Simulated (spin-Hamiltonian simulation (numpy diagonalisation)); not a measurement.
# Powder EPR of Cu²⁺ at 9.5 GHz

The curve is the simulated first-derivative EPR signal of Cu²⁺ in a compressed octahedron in a powder at 9.5 GHz. The parameters are chosen ones, not those of a real sample.

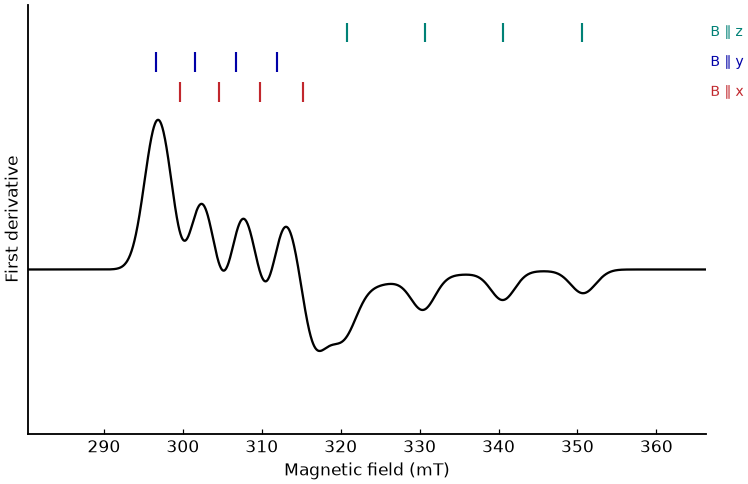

| parameter | value |
| --- | --- |
| electron spin S | 1/2 |
| g along x, y, z | 2.2071, 2.2296, 2.0216 |
| A(⁶³Cu) along x, y, z (MHz) | −160, −160, 280 |
| isotopes | natural |
| microwave frequency (GHz) | 9.5 |
| line width, peak to peak (mT) | 3 |

The marks above the curve show where single crystallites absorb with the field along the named axis, the nucleus included. The ⁶³Cu nucleus (spin 3/2) splits the signal into four. The widest comb belongs to crystallites whose z axis lies along the field: 320.8 to 350.5 mT in steps of 9.90 mT on average, which is |A| = 280 MHz at g = 2.022. Natural copper also holds ⁶⁵Cu, with the same spin and a 7 % larger coupling.
